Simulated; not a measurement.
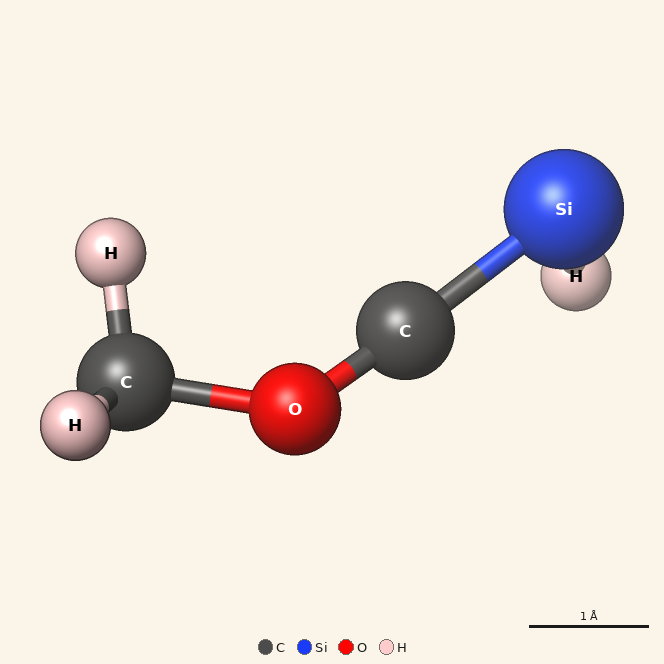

Atoms fade into the background with distance from the viewer. Charge −1, singlet. The geometry was computed by an optimisation with PBE0-D4/def2-TZVPD. No frequency run is at hand to confirm it as a minimum. Masses are those of the most abundant isotopes; constants are for the rigid equilibrium geometry.

Q: Classify the rotor and give the rotational constants (MHz).

A: An asymmetric top (C1): A = 43062, B = 2708, C = 2624 MHz. Ray's parameter κ is −1.00, close to the prolate limit.

Cost: the PBE0-D4/def2-TZVPD run behind this (7 atoms in its input) needed 53 s of wall time on 2 threads of Arm Neoverse V2. The host was shared with other jobs. The program was a development build.
